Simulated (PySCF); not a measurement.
Excited-state calculation of GeH₃Cl

- system: GeH₃Cl
- method: CIS/CRENBL, RHF, core potentials crenbl (PySCF 2.14.0)

The geometry comes from this level: GFN2-xTB.

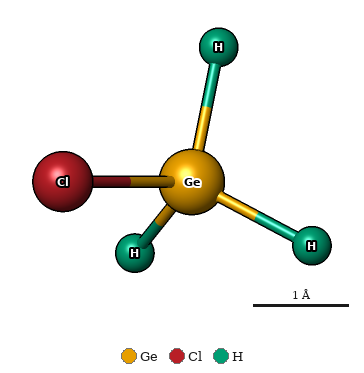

Figure 1. The input geometry (ball-and-stick view, seen at a tilt). Sticks mark near contacts. Bond lengths as drawn: Cl–Ge 2.09 Å and Ge–H 1.50 Å.

Summary

```json
{"quantity": "outcome", "value": "converged"}
{"quantity": "total energy", "value": "−110.211652 hartree"}
{"quantity": "basis functions", "value": "60"}
{"quantity": "HOMO of the SCF reference", "value": "−12.13 eV"}
{"quantity": "LUMO of the SCF reference", "value": "2.94 eV"}
{"quantity": "lowest excitation", "value": "8.42 eV"}
{"quantity": "hardware", "value": "1 thread of Arm Neoverse V2, 24 GiB of memory available, shared host"}
{"quantity": "wall time", "value": "2.2 s"}
{"quantity": "peak memory", "value": "0.14 GiB"}
```

Settings chosen away from the usual ones: tied set to false; basis set to CRENBL (from cc-pVDZ-PP).

Input (input.py)
```python
# GeClH3
from pyscf import gto, tdscf

molecule = gto.M(
    atom='geometry.xyz',
    basis='crenbl',
    charge=0,
    verbose=4,
    spin=0,
    ecp={'Ge': 'crenbl', 'Cl': 'crenbl'},
    max_memory=1860,
)

mf = molecule.RHF()
mf.kernel()

e_final = mf.e_tot
print('E = %.10f Eh' % e_final)

td = tdscf.TDA(mf)
td.nstates = 3
td.kernel()
td.analyze()
roots = td.e * 27.211386
osc = td.oscillator_strength()
print('state   eV      nm      f')
for i, (w, f) in enumerate(zip(roots, osc), 1):
    print('%3d %9.4f %8.1f %9.5f' % (i, w, 1239.842 / w, f))
```

File geometry.xyz
```
5
ClGeH3
Ge    -0.000930     0.001050    -0.125220
Cl     0.012430    -0.018860     1.959980
H      1.414720     0.010340    -0.620760
H     -0.717310     1.232700    -0.593990
H     -0.708910    -1.225240    -0.620000
```

Command:
```bash
OMP_NUM_THREADS=1 python input.py
```

Output
```
PySCF version 2.14.0

[INPUT] num. atoms = 5
[INPUT] num. electrons = 24
[INPUT] charge = 0
[INPUT] spin (= nelec alpha-beta = 2S) = 0
[INPUT] symmetry False subgroup None
[INPUT] Mole.unit = angstrom
[INPUT] Symbol           X                Y                Z      unit          X                Y                Z       unit  Magmom
[INPUT]  1 Ge    -0.000930000000   0.001050000000  -0.125220000000 AA   -0.001757445296   0.001984212431  -0.236631505318 Bohr   0.0
[INPUT]  2 Cl     0.012430000000  -0.018860000000   1.959980000000 AA    0.023489295728  -0.035640234709   3.703825409625 Bohr   0.0
[INPUT]  3 H      1.414720000000   0.010340000000  -0.620760000000 AA    2.673433342945   0.019539768128  -1.173066389085 Bohr   0.0
[INPUT]  4 H     -0.717310000000   1.232700000000  -0.593990000000 AA   -1.355519446412   2.329465393751  -1.122478420730 Bohr   0.0
[INPUT]  5 H     -0.708910000000  -1.225240000000  -0.620000000000 AA   -1.339645746965  -2.315368036862  -1.171630197230 Bohr   0.0

nuclear repulsion = 44.1155698413103
number of shells = 30
number of NR pGTOs = 60
number of NR cGTOs = 60
basis = crenbl
ecp = {'Ge': 'crenbl', 'Cl': 'crenbl'}

******** <class 'pyscf.scf.hf.RHF'> ********
method = RHF
initial guess = minao
damping factor = 0
level_shift factor = 0
DIIS = <class 'pyscf.scf.diis.CDIIS'>
diis_start_cycle = 1
diis_space = 8
diis_damp = 0
SCF conv_tol = 1e-09
SCF conv_tol_grad = None
SCF max_cycles = 50
direct_scf = True
direct_scf_tol = 1e-13
Set gradient conv threshold to 3.16228e-05
Initial guess from minao.
init E= -91.5916275799541
  HOMO = -0.395188947171504  LUMO = 0.0390271143583953  gap/eV = 11.81562
cycle= 1 E= -110.183932003573  delta_E= -18.6  |g|= 0.619  |ddm|= 3.08
  HOMO = -0.444570277347346  LUMO = 0.0908599877427496  gap/eV = 14.56980
cycle= 2 E= -110.210935267796  delta_E= -0.027  |g|= 0.0566  |ddm|= 0.356
  HOMO = -0.446159905070079  LUMO = 0.108690214196764  gap/eV = 15.09824
cycle= 3 E= -110.211568841947  delta_E= -0.000634  |g|= 0.0272  |ddm|= 0.0693
  HOMO = -0.445234481018092  LUMO = 0.108014782879305  gap/eV = 15.05468
cycle= 4 E= -110.211643958909  delta_E= -7.51e-05  |g|= 0.00417  |ddm|= 0.0152
  HOMO = -0.445486507189582  LUMO = 0.107890900250653  gap/eV = 15.05817
cycle= 5 E= -110.211651664661  delta_E= -7.71e-06  |g|= 0.000987  |ddm|= 0.009
  HOMO = -0.445746134315508  LUMO = 0.108007104354384  gap/eV = 15.06839
cycle= 6 E= -110.211652313849  delta_E= -6.49e-07  |g|= 0.000221  |ddm|= 0.00299
  HOMO = -0.445706200698574  LUMO = 0.108030942479681  gap/eV = 15.06796
cycle= 7 E= -110.211652351143  delta_E= -3.73e-08  |g|= 6.73e-05  |ddm|= 0.000598
  HOMO = -0.445731363579454  LUMO = 0.108027061315908  gap/eV = 15.06853
cycle= 8 E= -110.211652354563  delta_E= -3.42e-09  |g|= 6.95e-06  |ddm|= 0.000226
  HOMO = -0.445732066395055  LUMO = 0.108027481187283  gap/eV = 15.06856
cycle= 9 E= -110.211652354603  delta_E= -3.94e-11  |g|= 1.02e-06  |ddm|= 2.55e-05
  HOMO = -0.445732015511791  LUMO = 0.108027568384489  gap/eV = 15.06857
```

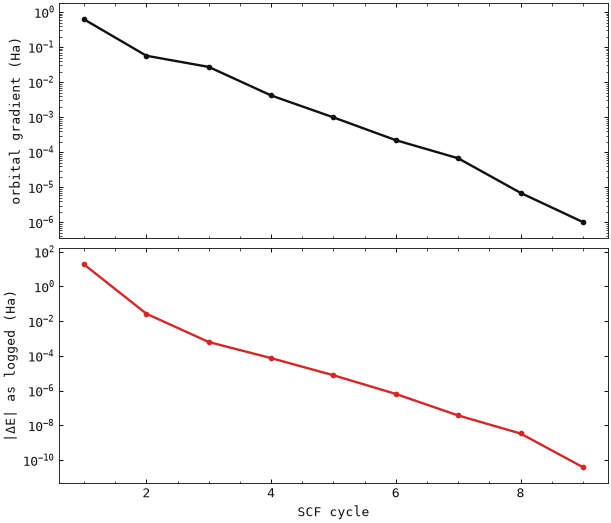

Figure 2. Convergence of the self-consistent field: orbital gradient and size of the energy change against the SCF cycle. The residual falls at every step.

```
Extra cycle  E= -110.211652354604  delta_E= -7.39e-13  |g|= 3.03e-07  |ddm|= 3.08e-06
converged SCF energy = -110.211652354604
E = -110.2116523546 Eh

******** <class 'pyscf.tdscf.rhf.TDA'> for <class 'pyscf.scf.hf.RHF'> ********
nstates = 3 singlet
deg_eia_thresh = 1.000e-03
wfnsym = None
conv_tol = 1e-05
eigh lindep = 1e-12
eigh level_shift = 0
eigh max_cycle = 100

Excitation energies (eV)
[ 8.41756637  8.41803027 10.59214131]

** Singlet excitation energies and oscillator strengths **
      12 -> 13       -0.68014
      12 -> 14       -0.11271
      12 -> 19       -0.12598
      11 -> 13        0.68014
      11 -> 14        0.11274
      11 -> 19        0.12601
       9 -> 13        0.58656
      11 -> 14        0.16266
      11 -> 16        0.11253
      12 -> 14        0.26833
      12 -> 15       -0.11232

** Transition electric dipole moments (AU) **
state          X           Y           Z        Dip. S.      Osc.
  1        -0.2625      0.0249      0.0018      0.0695      0.0143
  2         0.0257      0.2626      0.0023      0.0696      0.0144
  3         0.2767      0.1239     -0.0016      0.0919      0.0239

WARN: ECP detected. Skipping calculation of transition velocity and magnetic dipole moments, which have not yet been implemented.

state   eV      nm      f
  1    8.4176    147.3   0.01433
  2    8.4180    147.3   0.01436
  3   10.5921    117.1   0.02385
```

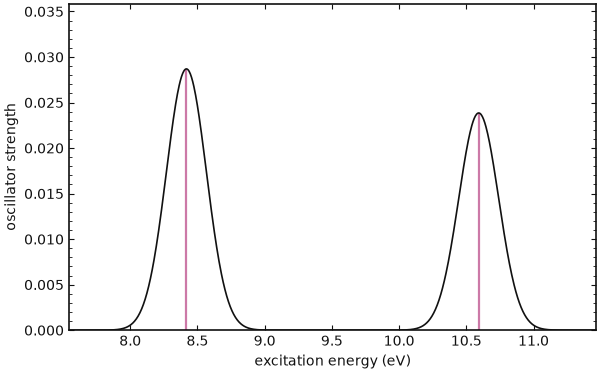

Figure 3. Computed excitations as sticks (degenerate states added up, dark ones marked on the axis), with a Gaussian envelope of 0.35 eV full width at half maximum, scaled to the tallest. Of the 3 states the lowest lies at 8.42 eV (f = 0.014); the strongest line is at 8.42 eV, or 147 nm (f = 0.029, summed over 2 states that lie within 0.004 eV).

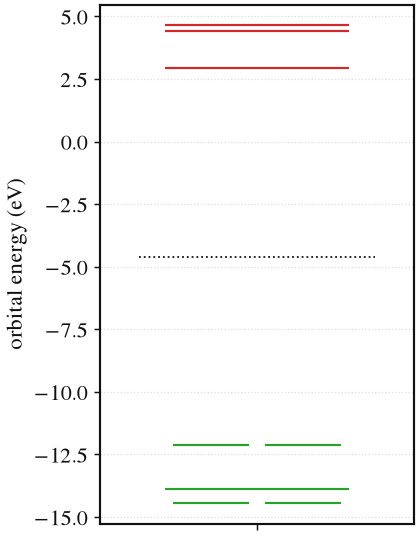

Figure 4. Orbital energies near the frontier (SCF reference); the dotted line parts filled from empty levels, and levels within 0.02 eV of each other stand side by side. Highest filled −12.13 eV, lowest empty 2.94 eV, 15.07 eV apart.
